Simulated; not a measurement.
## Ga$_{2}$PN: single-point calculation

System: Ga$_{2}$PN (P3m1, 4 atoms in the cell).
Method: DFT, PBEsol, plane waves, PAW, no spin polarisation.

The structure was built on a prototype by a generator; it need not be a known phase. The run did not end well. The geometry comes from this level: r2SCAN.

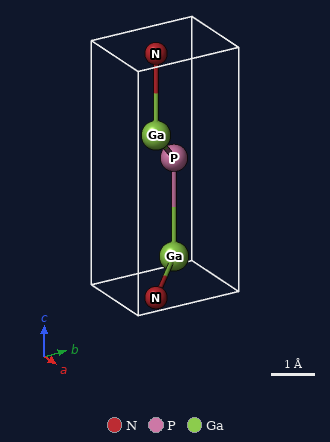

*The structure as given in the input (ball-and-stick view of the cell of the calculation, seen slightly off an axis).*

**The input**
```yaml
crystal:
  lattice:
    - [3.5136474857, 0.0, 0.0]
    - [-1.7568237429, 3.0429079826, 0.0]
    - [0.0, 0.0, 5.8368505508]
  atoms:
    - { symbol: "N", position: [0.6666666667, 0.3333333333, -0.0015350822] }
    - { symbol: P, position: [0.3333333333, 0.6666666667, 0.4958318141] }
    - { symbol: Ga, position: [0.6666666667, 0.3333333333, 0.6632244454] }
    - { symbol: Ga, position: [0.3333333333, 0.6666666667, 0.0924788227] }
kpoints:
  mp_grid: { grid: [6, 6, 4] }
hamiltonian:
  xc: pbesol
scf:
  occupations: { method: fermi_dirac, width: 0.02 }
  n_extra_bands: 5
  max_iter: 3
output:
  forces: true
  stress: true
  eigenvalues: true
```

Run on 4 threads of Arm Neoverse N1, 24 GiB of memory available, shared host.

Launched with:
```bash
dft run input.yaml --threads 4 --pin off --max-ram 3686MiB --backend cpu --events-out ev --progress --plain --runs-dir out
```

**Output**
```
scf.n_extra_bands = 5 over 18 filled bands (N_el = 36.0): the run solves 23 bands
Engine: dft, aarch64-unknown-linux-gnu
Pseudopotentials: kind: paw
Pseudopotential: N, paw, valence charge 5, recommended cutoff 420 eV (normal), N.paw
Pseudopotential: P, paw, valence charge 5, recommended cutoff 420 eV (normal), P.paw
Pseudopotential: Ga, paw, valence charge 13, recommended cutoff 420 eV (normal), Ga.paw
Functional definition: PBEsol
  exchange = pbesol_x
  correlation = pbesol_c
Crystal: 4 atoms, lattice volume = 62.406 Å³
Basis set: ecut = 420 eV, 1225 PW (Γ), exchange–correlation on 48×48×80 points (8 copies of the dense FFT grid, shifted against one another)
Bands: 23, of which v1, the nominal top of the filled ones, is band 18 counted from 1 (17 counted from 0)
Symmetry: 6 space group operations
Space group: P3m1 (ITA 156), of the structure as read, at distance tolerance 4.0e-5 Å
k-points: 24 of 144 (time reversal used)
Non-local potential: N, projectors of the file, l = 0: 2, l = 1: 2, l = 2: 1
Non-local potential: P, projectors of the file, l = 0: 2, l = 1: 2, l = 2: 2
Non-local potential: Ga, projectors of the file, l = 0: 2, l = 1: 2, l = 2: 3, l = 3: 1
PAW form: soft (Blöchl's): semilocal exchange-correlation on the pseudo side does not see the compensation charge
PAW frozen core: N, regenerated for the run's functional, and the local potential with it (the file was generated under x = pbe(κ = 0.804, μ = 0.2195149727645171), c = pbe(β = 0.06672455060314922))
PAW frozen core: P, regenerated for the run's functional, and the local potential with it (the file was generated under x = pbe(κ = 0.804, μ = 0.2195149727645171), c = pbe(β = 0.06672455060314922))
PAW frozen core: Ga, regenerated for the run's functional, and the local potential with it (the file was generated under x = pbe(κ = 0.804, μ = 0.2195149727645171), c = pbe(β = 0.06672455060314922))
PAW one-centre angular grid: N, 110 points (default); XC on 64 Gauss nodes
PAW one-centre angular grid: P, 110 points (default); XC on 64 Gauss nodes
PAW one-centre angular grid: Ga, 590 points (default); XC on 64 Gauss nodes
Initial density: superposition of atomic densities (neutral atoms: chi_scale 0, normalization atom), corrected by the library's trained network
Initial wavefunctions: pseudopotential atomic-orbital guess
Functional: x = pbesol(κ = 0.804, μ = 0.12345679012345678), c = pbesol(β = 0.046)
SCF iter   1: F=—  HF=-8605.812451 eV  |F-HF|=—  |Δ(HF+E_count)|=         —  Δρ=1.06e-2  dr2=8.21e-2  ethr=1.77e-3  ⟨swp⟩=5.2  Hψ=5985  notcnv=0
preconditioner: auto → Kerker (q_TF=auto, 2.489 Å⁻¹)  [metal: Δε(μ)=0.034 eV  Ē_g=15.150 eV  σ=0.020 eV  W_gap=0.36  n_scr=22 (ndim 8)  ℏωp=28.2 eV  f_vac=0.009  D(μ)=0.76/eV (n_scr^D=2)]
SCF iter   2: F=—  HF=-8605.794419 eV  |F-HF|=—  |Δ(HF+E_count)|=   1.80e-2  Δρ=2.27e-3  dr2=4.70e-3  ethr=2.28e-4  ⟨swp⟩=4.0  Hψ=3433  notcnv=0
preconditioner: auto → Resta (q_TF=auto, 2.489 Å⁻¹)  ε∞=4.5  [insulator: Δε(μ)=0.073 eV  Ē_g=15.165 eV  σ=0.020 eV  W_gap=0.69  n_scr=22 (ndim 8)  ℏωp=28.2 eV  f_vac=0.010 (ignored in choosing the arm: the first look at the density read no void)  D(μ)=0.75/eV (n_scr^D=2)  ε∞_Penn≈4.5]
SCF iter   3: F=—  HF=-8605.793545 eV  |F-HF|=—  |Δ(HF+E_count)|=   8.74e-4  Δρ=1.16e-3  dr2=1.04e-3  ethr=1.31e-5  ⟨swp⟩=3.5  Hψ=2888  notcnv=0
Error: did not converge after 3 iterations: dr2 = 1.04e-3 (threshold 1.00e-7), under the density mixer `msr1`, which `scf.mixing.algorithm: auto` chose by the deck's other keys (type `scf.mixing.algorithm: msr1` to keep it); raise `scf.max_iter`, which need not help a stalled SCF, or adjust the mixing (`scf.mixing`) or, under a smearing, its width (`scf.occupations.width`, in either direction: another width is another result); this SCF holds its density and magnetisation to the symmetry operations that it keeps, and cannot end on a state that breaks one of them: if the state sought breaks one, re-run with `crystal.symmetry.detect: false`, without `crystal.symmetry.time_reversal: true`, on a non-collinear deck whose state breaks time reversal, with `crystal.symmetry.time_reversal: false` beside it (there exact exchange or a DFT+U term alone can polarise the run; a magnetic state wants starting moments), where the deck allows it (that run may end on another state, and need not converge either); this run sums exchange and correlation on more points than the dense box has (`basis.xc_grid`), where a deck that converges on the dense box may not converge: try another level (where the key is left out runs that use forces, runs that use the stress, dielectric runs by a finite field, finite-displacement phonons, runs of phonons.displacement_patterns under a GGA or a meta-GGA, phonons by method: dfpt, dielectric runs by the response, runs on support functions, runs on PAW files under a meta-GGA or a hybrid on one, runs at kind: all_electron or under a hybrid on a GGA, runs under a text's formulas of a gradient, and runs on PAW files that evaluate rPW86 or Becke's exchange or LYP's correlation can take a finer level, which can go by the root key accuracy; a number is taken as typed), or, where it is served, `1`, the dense box, on which forces and the stress change with where the atoms sit on the grid; a lower level also moves a field's Born charges, by the response (dielectric, § Limitations, in the input reference) or by a finite field; under a meta-GGA, try another mixer (`scf.mixing.algorithm: anderson` or `broyden`); mind that the stability of the state on which such a run converges can go unchecked at the default of `scf.lower_state_search`; see `basis.xc_grid`, Limitations — the other mixer that `auto` picks from is left to try (`scf.mixing.algorithm: broyden`); it can need more iterations, either can converge an SCF that the other leaves open, and the two can end on different states; the input reference at `scf.mixing.algorithm` says more, and from which start to try it
```

**What the run reported**

| quantity | value |
| --- | --- |
| outcome | not converged |
| space group (tolerance 0.01 Å) | P3m1 (156) |
| wall time | 1.7 s (CPU time 6.2 s) |
| peak memory | 0.35 GiB |

**What went wrong**

Some settings of this run were drawn to be unusual or wrong. The run did not converge. Its last values are not results.
